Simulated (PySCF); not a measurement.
# B₅H₈Br: NMR shieldings, spin-spin couplings, relativistic core levels

Aim: compute the NMR shieldings, spin-spin couplings, relativistic core levels of B₅H₈Br.

Computed with PySCF 2.14.0 and routines of our own; the level stands in each step. Atoms count from 0.

### 1 The starting structure

14 atoms, charge 0, multiplicity 1; geometry from: GFN2-xTB.

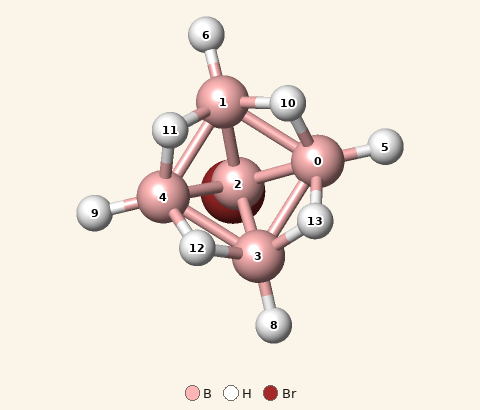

The starting geometry (boron pink, hydrogen white, bromine red).

### 2 NMR shieldings: PBE0/pcJ-1 Br:dyall-v2z, spin–orbit

What the job is given:

```
{"job": {"kind": "hnmr", "xc": "PBE0", "basis": {"default": "pcJ-1", "Br": "dyall-v2z"}, "rel": "so"}, "charge": 0, "multiplicity": 1}
B     -1.186540     0.550870     0.034620
B      0.348380     0.710960     1.040880
B     -0.255560    -0.786530     0.513110
B     -0.289280    -0.524340    -1.163950
B      1.247790    -0.363410    -0.157040
H     -2.317390     0.780460     0.233490
H      0.573810     1.082780     2.127660
Br    -0.768460    -2.371720     1.553140
H     -0.625660    -1.241030    -2.026230
H      2.265320    -0.940340    -0.127270
H     -0.432590     1.594970     0.406040
H      1.422430     0.897380     0.260870
H      0.936830    -0.043990    -1.420120
H     -0.919070     0.653950    -1.275170
```

With the program's defaults for keys left out, this is: PBE0/pcJ-1 Br:dyall-v2z GIAO NMR shielding, X2C with spin-orbit coupling, screened-nuclear two-electron part, Gaussian nuclei, gas phase.

Launch:

```bash
$ OMP_NUM_THREADS=1 python heavy_run.py task.json out
```

This one command runs all jobs of the session in turn.

Log:

```text
spin-free SCF
coarse grid: 53008 points
cycle   1  E = -2734.9111315499  dE =  9.758e-01  |g| = 4.327e-01  |ddm| = 3.037e+00
cycle   2  E = -2734.9008069713  dE =  1.032e-02  |g| = 4.357e-01  |ddm| = 1.212e+00
cycle   3  E = -2734.9572658811  dE = -5.646e-02  |g| = 1.009e-01  |ddm| = 6.654e-01
cycle   4  E = -2734.9598765906  dE = -2.611e-03  |g| = 3.149e-02  |ddm| = 1.906e-01
cycle   5  E = -2734.9601233312  dE = -2.467e-04  |g| = 1.188e-02  |ddm| = 6.595e-02
cycle   6  E = -2734.9601294598  dE = -6.129e-06  |g| = 4.853e-04  |ddm| = 4.134e-03
final grid: 112096 points
cycle   7  E = -2734.9602684643  dE = -1.828e-07  |g| = 7.002e-04  |ddm| = 3.252e-03
cycle   8  E = -2734.9602684177  dE =  4.659e-08  |g| = 5.968e-04  |ddm| = 1.337e-03
cycle   9  E = -2734.9602685065  dE = -8.877e-08  |g| = 2.080e-04  |ddm| = 9.667e-04
cycle  10  E = -2734.9602685186  dE = -1.205e-08  |g| = 4.757e-05  |ddm| = 2.398e-04
cycle  11  E = -2734.9602685189  dE = -2.938e-10  |g| = 4.190e-06  |ddm| = 3.082e-05
converged SCF energy = -2734.9602685189
two-component SCF
cycle   1  E = -2734.8934517718  dE = -2.735e+03  |FDS-SDF| = 2.194e+01
cycle   2  E = -2735.0381293563  dE = -1.447e-01  |FDS-SDF| = 9.645e-02
cycle   3  E = -2735.0382419596  dE = -1.126e-04  |FDS-SDF| = 3.612e-03
cycle   4  E = -2735.0382469626  dE = -5.003e-06  |FDS-SDF| = 1.718e-03
cycle   5  E = -2735.0382474680  dE = -5.054e-07  |FDS-SDF| = 6.888e-04
cycle   6  E = -2735.0382476620  dE = -1.940e-07  |FDS-SDF| = 1.038e-04
cycle   7  E = -2735.0382476693  dE = -7.290e-09  |FDS-SDF| = 6.516e-05
converged, E = -2735.0382476693

Field gradients (au) and densities at the nuclei (bohr^-3)
atom        Vxx        Vyy        Vzz        centre      nuclear mean
  0 B      0.0380     0.1730    -0.2110         70.748         70.747
  1 B      0.0381     0.1729    -0.2109         70.748         70.747
  2 B     -0.0547    -0.0553     0.1100         70.620         70.620
  3 B      0.0383     0.1734    -0.2117         70.748         70.747
  4 B      0.0374     0.1732    -0.2106         70.748         70.747
  5 H     -0.1115    -0.1271     0.2386          0.456          0.456
  6 H     -0.1118    -0.1273     0.2391          0.456          0.456
  7 Br    -3.0289    -3.0305     6.0594      40816.730      40756.978
  8 H     -0.1117    -0.1273     0.2390          0.456          0.456
  9 H     -0.1120    -0.1276     0.2396          0.456          0.456
 10 H      0.0513     0.0635    -0.1148          0.438          0.438
 11 H      0.0511     0.0637    -0.1148          0.438          0.438
 12 H      0.0509     0.0637    -0.1146          0.438          0.438
 13 H      0.0511     0.0632    -0.1144          0.438          0.438
without picture change
  7 Br                           6.2619                     66239.617

Core orbital energies (eV)
atom   shell        mean    spread
  7 Br 1s       -13363.670   0.000
  7 Br 2s        -1753.001   0.000
  7 Br 3s         -246.011   0.000
  7 Br 4s          -21.366   0.000
  7 Br 2p1/2     -1576.621   0.000
  7 Br 2p3/2     -1529.271   0.052
  7 Br 3p1/2      -184.305   0.000
  7 Br 3p3/2      -177.366   0.177
  7 Br 3d3/2       -70.376   0.200
  7 Br 3d5/2       -69.291   0.266

Shielding tensors (ppm)
atom      isotropic    diamagn.    paramagn.     s11        s22        s33       span
  0 B       116.27      195.48      -79.21      99.19     108.47     141.15      41.96
  1 B       116.28      195.48      -79.20      99.31     108.41     141.13      41.82
  2 B       144.32      194.26      -49.93     132.96     133.05     166.97      34.01
  3 B       116.23      195.48      -79.25      99.08     108.44     141.18      42.10
  4 B       116.42      195.47      -79.05      99.52     108.59     141.15      41.63
  5 H        28.29       29.50       -1.21      24.78      24.81      35.27      10.49
  6 H        28.30       29.51       -1.21      24.79      24.83      35.28      10.49
  7 Br     3359.87     2987.55      372.31    3357.83    3359.93    3361.85       4.02
  8 H        28.29       29.50       -1.21      24.79      24.82      35.27      10.48
  9 H        28.31       29.52       -1.20      24.80      24.84      35.30      10.50
 10 H        34.07       29.39        4.68      30.61      35.13      36.48       5.87
 11 H        34.09       29.39        4.70      30.63      35.15      36.50       5.87
 12 H        34.08       29.39        4.69      30.61      35.14      36.49       5.88
 13 H        34.05       29.38        4.67      30.58      35.10      36.45       5.87
```

Run time: 3.9 min. Hardware: 1 thread of Intel Xeon Platinum 8259CL at 2.50GHz, shared host; peak memory 1.7 GiB.

In short:

```csv
quantity,value
energy from spin-orbit coupling,-0.0780 Eh
```

### 3 Spin-spin couplings: PBE0/pcJ-1 Br:dyall-v2z, spin–orbit

The job, as its differences from that of step 2:

```diff
@@ -1,2 +1,2 @@
-{"job": {"kind": "hnmr", "xc": "PBE0", "basis": {"default": "pcJ-1", "Br": "dyall-v2z"}, "rel": "so"}, "charge": 0, "multiplicity": 1}
+{"job": {"kind": "hj", "xc": "PBE0", "basis": {"default": "pcJ-1", "Br": "dyall-v2z"}, "rel": "so", "atoms": [7]}, "charge": 0, "multiplicity": 1}
 B     -1.186540     0.550870     0.034620
```

Level: PBE0/pcJ-1 Br:dyall-v2z indirect spin-spin coupling, X2C with spin-orbit coupling, screened-nuclear two-electron part, Gaussian nuclei, gas phase.

Log:

```text
spin-free SCF
coarse grid: 53008 points
cycle   1  E = -2734.9111315499  dE =  9.758e-01  |g| = 4.327e-01  |ddm| = 3.037e+00
cycle   2  E = -2734.9008069713  dE =  1.032e-02  |g| = 4.357e-01  |ddm| = 1.212e+00
cycle   3  E = -2734.9572658811  dE = -5.646e-02  |g| = 1.009e-01  |ddm| = 6.654e-01
cycle   4  E = -2734.9598765906  dE = -2.611e-03  |g| = 3.149e-02  |ddm| = 1.906e-01
cycle   5  E = -2734.9601233312  dE = -2.467e-04  |g| = 1.188e-02  |ddm| = 6.595e-02
cycle   6  E = -2734.9601294598  dE = -6.129e-06  |g| = 4.853e-04  |ddm| = 4.134e-03
final grid: 112096 points
cycle   7  E = -2734.9602684643  dE = -1.828e-07  |g| = 7.002e-04  |ddm| = 3.252e-03
cycle   8  E = -2734.9602684177  dE =  4.659e-08  |g| = 5.968e-04  |ddm| = 1.337e-03
cycle   9  E = -2734.9602685065  dE = -8.877e-08  |g| = 2.080e-04  |ddm| = 9.667e-04
cycle  10  E = -2734.9602685186  dE = -1.205e-08  |g| = 4.757e-05  |ddm| = 2.398e-04
cycle  11  E = -2734.9602685189  dE = -2.938e-10  |g| = 4.190e-06  |ddm| = 3.082e-05
converged SCF energy = -2734.9602685189
two-component SCF
cycle   1  E = -2734.8934517718  dE = -2.735e+03  |FDS-SDF| = 2.194e+01
cycle   2  E = -2735.0381293563  dE = -1.447e-01  |FDS-SDF| = 9.645e-02
cycle   3  E = -2735.0382419596  dE = -1.126e-04  |FDS-SDF| = 3.612e-03
cycle   4  E = -2735.0382469626  dE = -5.003e-06  |FDS-SDF| = 1.718e-03
cycle   5  E = -2735.0382474680  dE = -5.054e-07  |FDS-SDF| = 6.888e-04
cycle   6  E = -2735.0382476620  dE = -1.940e-07  |FDS-SDF| = 1.038e-04
cycle   7  E = -2735.0382476693  dE = -7.290e-09  |FDS-SDF| = 6.516e-05
converged, E = -2735.0382476693

Indirect spin-spin couplings
  i        j     bonds      J/Hz   K/1e19 T2/J   anisotropy/Hz
  7  79Br   0  11B    2        2.06        2.12        24.2
  7  79Br   1  11B    2        2.12        2.19        24.2
  7  79Br   2  11B    1     -123.26     -127.19       247.7
  7  79Br   3  11B    2        2.05        2.12        24.3
  7  79Br   4  11B    2        2.10        2.16        24.1
  7  79Br   5   1H    3        1.70        0.56        12.1
  7  79Br   6   1H    3        1.72        0.57        12.1
  7  79Br   8   1H    3        1.68        0.56        12.0
  7  79Br   9   1H    3        1.70        0.56        12.1
  7  79Br  10   1H    3        2.84        0.94        15.1
  7  79Br  11   1H    3        2.85        0.94        15.0
  7  79Br  12   1H    3        2.83        0.94        15.1
  7  79Br  13   1H    3        2.82        0.93        15.2
```

It took 3.4 min on 1 thread of Intel Xeon Platinum 8259CL at 2.50GHz, shared host; peak memory 1.3 GiB.

In short:

```csv
quantity,value
energy from spin-orbit coupling,-0.0780 Eh
```

### 4 Relativistic core levels: PBE0/pcJ-1 Br:dyall-v2z, spin–orbit

The job, as its differences from that of step 3:

```diff
@@ -1,2 +1,2 @@
-{"job": {"kind": "hj", "xc": "PBE0", "basis": {"default": "pcJ-1", "Br": "dyall-v2z"}, "rel": "so", "atoms": [7]}, "charge": 0, "multiplicity": 1}
+{"job": {"kind": "hxps", "xc": "PBE0", "basis": {"default": "pcJ-1", "Br": "dyall-v2z"}, "rel": "so", "holes": [[7, "3d"]]}, "charge": 0, "multiplicity": 1}
 B     -1.186540     0.550870     0.034620
```

Level: PBE0/pcJ-1 Br:dyall-v2z core ionisation, delta-SCF with one localised hole, X2C with spin-orbit coupling, screened-nuclear two-electron part, Gaussian nuclei, gas phase.

Log:

```text
spin-free SCF
coarse grid: 53008 points
cycle   1  E = -2734.9111315499  dE =  9.758e-01  |g| = 4.327e-01  |ddm| = 3.037e+00
cycle   2  E = -2734.9008069713  dE =  1.032e-02  |g| = 4.357e-01  |ddm| = 1.212e+00
cycle   3  E = -2734.9572658811  dE = -5.646e-02  |g| = 1.009e-01  |ddm| = 6.654e-01
cycle   4  E = -2734.9598765906  dE = -2.611e-03  |g| = 3.149e-02  |ddm| = 1.906e-01
cycle   5  E = -2734.9601233312  dE = -2.467e-04  |g| = 1.188e-02  |ddm| = 6.595e-02
cycle   6  E = -2734.9601294598  dE = -6.129e-06  |g| = 4.853e-04  |ddm| = 4.134e-03
final grid: 112096 points
cycle   7  E = -2734.9602684643  dE = -1.828e-07  |g| = 7.002e-04  |ddm| = 3.252e-03
cycle   8  E = -2734.9602684177  dE =  4.659e-08  |g| = 5.968e-04  |ddm| = 1.337e-03
cycle   9  E = -2734.9602685065  dE = -8.877e-08  |g| = 2.080e-04  |ddm| = 9.667e-04
cycle  10  E = -2734.9602685186  dE = -1.205e-08  |g| = 4.757e-05  |ddm| = 2.398e-04
cycle  11  E = -2734.9602685189  dE = -2.938e-10  |g| = 4.190e-06  |ddm| = 3.082e-05
converged SCF energy = -2734.9602685189
two-component SCF
cycle   1  E = -2734.8934517718  dE = -2.735e+03  |FDS-SDF| = 2.194e+01
cycle   2  E = -2735.0381293563  dE = -1.447e-01  |FDS-SDF| = 9.645e-02
cycle   3  E = -2735.0382419596  dE = -1.126e-04  |FDS-SDF| = 3.612e-03
cycle   4  E = -2735.0382469626  dE = -5.003e-06  |FDS-SDF| = 1.718e-03
cycle   5  E = -2735.0382474680  dE = -5.054e-07  |FDS-SDF| = 6.888e-04
cycle   6  E = -2735.0382476620  dE = -1.940e-07  |FDS-SDF| = 1.038e-04
cycle   7  E = -2735.0382476693  dE = -7.290e-09  |FDS-SDF| = 6.516e-05
converged, E = -2735.0382476693

Field gradients (au) and densities at the nuclei (bohr^-3)
atom        Vxx        Vyy        Vzz        centre      nuclear mean
  0 B      0.0380     0.1730    -0.2110         70.748         70.747
  1 B      0.0381     0.1729    -0.2109         70.748         70.747
  2 B     -0.0547    -0.0553     0.1100         70.620         70.620
  3 B      0.0383     0.1734    -0.2117         70.748         70.747
  4 B      0.0374     0.1732    -0.2106         70.748         70.747
  5 H     -0.1115    -0.1271     0.2386          0.456          0.456
  6 H     -0.1118    -0.1273     0.2391          0.456          0.456
  7 Br    -3.0289    -3.0305     6.0594      40816.730      40756.978
  8 H     -0.1117    -0.1273     0.2390          0.456          0.456
  9 H     -0.1120    -0.1276     0.2396          0.456          0.456
 10 H      0.0513     0.0635    -0.1148          0.438          0.438
 11 H      0.0511     0.0637    -0.1148          0.438          0.438
 12 H      0.0509     0.0637    -0.1146          0.438          0.438
 13 H      0.0511     0.0632    -0.1144          0.438          0.438
without picture change
  7 Br                           6.2619                     66239.617

Core orbital energies (eV)
atom   shell        mean    spread
  7 Br 1s       -13363.670   0.000
  7 Br 2s        -1753.001   0.000
  7 Br 3s         -246.011   0.000
  7 Br 4s          -21.366   0.000
  7 Br 2p1/2     -1576.621   0.000
  7 Br 2p3/2     -1529.271   0.052
  7 Br 3p1/2      -184.305   0.000
  7 Br 3p3/2      -177.366   0.177
  7 Br 3d3/2       -70.376   0.200
  7 Br 3d5/2       -69.291   0.266

hole in 3d5/2 of atom 7
cycle   1  E = -2731.9202023957  dE = -2.732e+03  |FDS-SDF| = 2.204e+00
cycle   2  E = -2732.0574759164  dE = -1.373e-01  |FDS-SDF| = 2.163e+00
cycle   3  E = -2732.2855060418  dE = -2.280e-01  |FDS-SDF| = 1.286e-01
cycle   4  E = -2732.2876432084  dE = -2.137e-03  |FDS-SDF| = 2.207e-02
cycle   5  E = -2732.2877406356  dE = -9.743e-05  |FDS-SDF| = 8.709e-03
cycle   6  E = -2732.2877611736  dE = -2.054e-05  |FDS-SDF| = 1.550e-03
cycle   7  E = -2732.2877617647  dE = -5.911e-07  |FDS-SDF| = 6.382e-04
cycle   8  E = -2732.2877618846  dE = -1.199e-07  |FDS-SDF| = 8.969e-05
cycle   9  E = -2732.2877618893  dE = -4.733e-09  |FDS-SDF| = 2.395e-05
converged, E = -2732.2877618893

Core binding energies (eV)
atom   line    delta-SCF   -orbital   splitting
  7 Br 3d5/2      74.855      69.29     1.085
```

It took 2.9 min on 1 thread of Intel Xeon Platinum 8259CL at 2.50GHz, shared host; peak memory 1.5 GiB.

In short:

```csv
quantity,value
energy from spin-orbit coupling,-0.0780 Eh
```

### 5 NMR shieldings: PBE0/pcJ-1 Br:dyall-v2z, non-relativistic

The job, as its differences from that of step 4:

```diff
@@ -1,2 +1,2 @@
-{"job": {"kind": "hxps", "xc": "PBE0", "basis": {"default": "pcJ-1", "Br": "dyall-v2z"}, "rel": "so", "holes": [[7, "3d"]]}, "charge": 0, "multiplicity": 1}
+{"job": {"kind": "hnmr", "xc": "PBE0", "basis": {"default": "pcJ-1", "Br": "dyall-v2z"}, "rel": "nr"}, "charge": 0, "multiplicity": 1}
 B     -1.186540     0.550870     0.034620
```

Level: PBE0/pcJ-1 Br:dyall-v2z GIAO NMR shielding, non-relativistic, Gaussian nuclei, gas phase.

Log:

```text
non-relativistic SCF
coarse grid: 53008 points
cycle   1  E = -2702.7077148846  dE = -2.034e+01  |g| = 2.234e+00  |ddm| = 3.102e+00
cycle   2  E = -2702.7002811431  dE =  7.434e-03  |g| = 9.511e-01  |ddm| = 1.113e+00
cycle   3  E = -2702.7348030450  dE = -3.452e-02  |g| = 5.202e-01  |ddm| = 9.500e-01
cycle   4  E = -2702.7771668653  dE = -4.236e-02  |g| = 1.101e-01  |ddm| = 5.689e-01
cycle   5  E = -2702.7806064996  dE = -3.440e-03  |g| = 1.223e-02  |ddm| = 1.623e-01
cycle   6  E = -2702.7806329118  dE = -2.641e-05  |g| = 3.749e-03  |ddm| = 1.351e-02
cycle   7  E = -2702.7806354344  dE = -2.523e-06  |g| = 3.659e-04  |ddm| = 6.713e-03
final grid: 112096 points
cycle   8  E = -2702.7806230154  dE = -1.202e-07  |g| = 3.197e-04  |ddm| = 3.089e-03
cycle   9  E = -2702.7806230089  dE =  6.466e-09  |g| = 3.629e-04  |ddm| = 1.075e-03
cycle  10  E = -2702.7806230477  dE = -3.874e-08  |g| = 5.083e-05  |ddm| = 4.871e-04
cycle  11  E = -2702.7806230484  dE = -6.912e-10  |g| = 1.241e-05  |ddm| = 1.057e-04
converged SCF energy = -2702.7806230484
check of the scalar solution
cycle   1  E = -2702.7806230484  dE = -2.703e+03  |FDS-SDF| = 1.241e-05
cycle   2  E = -2702.7806230484  dE =  1.455e-11  |FDS-SDF| = 1.516e-05
converged, E = -2702.7806230484

Field gradients (au) and densities at the nuclei (bohr^-3)
atom        Vxx        Vyy        Vzz        centre      nuclear mean
  0 B      0.0379     0.1730    -0.2109         70.528         70.528
  1 B      0.0380     0.1728    -0.2109         70.529         70.528
  2 B     -0.0547    -0.0554     0.1101         70.401         70.400
  3 B      0.0383     0.1734    -0.2117         70.529         70.528
  4 B      0.0374     0.1731    -0.2105         70.529         70.528
  5 H     -0.1116    -0.1271     0.2387          0.456          0.456
  6 H     -0.1118    -0.1273     0.2391          0.456          0.456
  7 Br    -2.8318    -2.8334     5.6652      29275.068      29251.241
  8 H     -0.1117    -0.1273     0.2390          0.456          0.456
  9 H     -0.1120    -0.1276     0.2397          0.456          0.456
 10 H      0.0513     0.0635    -0.1148          0.438          0.438
 11 H      0.0511     0.0637    -0.1148          0.438          0.438
 12 H      0.0509     0.0637    -0.1146          0.438          0.438
 13 H      0.0512     0.0633    -0.1144          0.438          0.438

Core orbital energies (eV)
atom   shell        mean    spread
  7 Br 1s       -13147.326   0.000
  7 Br 2s        -1702.830   0.000
  7 Br 3s         -237.651   0.000
  7 Br 4s          -20.723   0.000
  7 Br 2p        -1533.288   0.076
  7 Br 3p         -177.883   0.264
  7 Br 3d          -71.405   0.292

Shielding tensors (ppm)
atom      isotropic    diamagn.    paramagn.     s11        s22        s33       span
  0 B       115.79      195.88      -80.08      99.41     107.61     140.35      40.94
  1 B       115.81      195.88      -80.07      99.54     107.55     140.33      40.79
  2 B       136.48      194.07      -57.59     121.30     121.40     166.74      45.44
  3 B       115.75      195.88      -80.12      99.30     107.58     140.37      41.07
  4 B       115.94      195.87      -79.92      99.74     107.74     140.35      40.61
  5 H        28.36       29.47       -1.11      24.81      24.91      35.36      10.55
  6 H        28.37       29.48       -1.11      24.83      24.92      35.36      10.53
  7 Br     3039.33     3123.87      -84.54    3016.66    3018.78    3082.54      65.88
  8 H        28.36       29.48       -1.12      24.81      24.92      35.36      10.54
  9 H        28.38       29.49       -1.11      24.83      24.93      35.38      10.55
 10 H        34.09       29.34        4.75      30.38      35.35      36.53       6.15
 11 H        34.11       29.33        4.77      30.40      35.36      36.55       6.15
 12 H        34.10       29.33        4.76      30.39      35.35      36.55       6.16
 13 H        34.06       29.32        4.74      30.36      35.31      36.51       6.15
```

It took 1.8 min on 1 thread of Intel Xeon Platinum 8259CL at 2.50GHz, shared host; peak memory 1.4 GiB.

### 6 Spin-spin couplings: PBE0/pcJ-1 Br:dyall-v2z, non-relativistic

The job, as its differences from that of step 5:

```diff
@@ -1,2 +1,2 @@
-{"job": {"kind": "hnmr", "xc": "PBE0", "basis": {"default": "pcJ-1", "Br": "dyall-v2z"}, "rel": "nr"}, "charge": 0, "multiplicity": 1}
+{"job": {"kind": "hj", "xc": "PBE0", "basis": {"default": "pcJ-1", "Br": "dyall-v2z"}, "rel": "nr", "atoms": [7]}, "charge": 0, "multiplicity": 1}
 B     -1.186540     0.550870     0.034620
```

Method: PBE0/pcJ-1 Br:dyall-v2z indirect spin-spin coupling, non-relativistic, Gaussian nuclei, gas phase.

Log:

```text
non-relativistic SCF
coarse grid: 53008 points
cycle   1  E = -2702.7077148846  dE = -2.034e+01  |g| = 2.234e+00  |ddm| = 3.102e+00
cycle   2  E = -2702.7002811431  dE =  7.434e-03  |g| = 9.511e-01  |ddm| = 1.113e+00
cycle   3  E = -2702.7348030450  dE = -3.452e-02  |g| = 5.202e-01  |ddm| = 9.500e-01
cycle   4  E = -2702.7771668653  dE = -4.236e-02  |g| = 1.101e-01  |ddm| = 5.689e-01
cycle   5  E = -2702.7806064996  dE = -3.440e-03  |g| = 1.223e-02  |ddm| = 1.623e-01
cycle   6  E = -2702.7806329118  dE = -2.641e-05  |g| = 3.749e-03  |ddm| = 1.351e-02
cycle   7  E = -2702.7806354344  dE = -2.523e-06  |g| = 3.659e-04  |ddm| = 6.713e-03
final grid: 112096 points
cycle   8  E = -2702.7806230154  dE = -1.202e-07  |g| = 3.197e-04  |ddm| = 3.089e-03
cycle   9  E = -2702.7806230089  dE =  6.466e-09  |g| = 3.629e-04  |ddm| = 1.075e-03
cycle  10  E = -2702.7806230477  dE = -3.874e-08  |g| = 5.083e-05  |ddm| = 4.871e-04
cycle  11  E = -2702.7806230484  dE = -6.912e-10  |g| = 1.241e-05  |ddm| = 1.057e-04
converged SCF energy = -2702.7806230484
two-component SCF
cycle   1  E = -2702.7806230484  dE = -2.703e+03  |FDS-SDF| = 1.241e-05
cycle   2  E = -2702.7806230484  dE =  1.046e-11  |FDS-SDF| = 1.516e-05
converged, E = -2702.7806230484

Indirect spin-spin couplings
  i        j     bonds      J/Hz   K/1e19 T2/J   anisotropy/Hz
  7  79Br   0  11B    2        2.34        2.42        22.7
  7  79Br   1  11B    2        2.41        2.48        22.6
  7  79Br   2  11B    1     -104.70     -108.04       261.8
  7  79Br   3  11B    2        2.34        2.42        22.7
  7  79Br   4  11B    2        2.38        2.46        22.6
  7  79Br   5   1H    3        1.68        0.56        12.3
  7  79Br   6   1H    3        1.69        0.56        12.3
  7  79Br   8   1H    3        1.66        0.55        12.3
  7  79Br   9   1H    3        1.68        0.56        12.3
  7  79Br  10   1H    3        2.92        0.97        14.8
  7  79Br  11   1H    3        2.94        0.97        14.7
  7  79Br  12   1H    3        2.92        0.97        14.8
  7  79Br  13   1H    3        2.91        0.96        14.8
```

Run time: 2.4 min. Hardware: 1 thread of Intel Xeon Platinum 8259CL at 2.50GHz, shared host; peak memory 1.2 GiB.

[end of part 1 of 2]
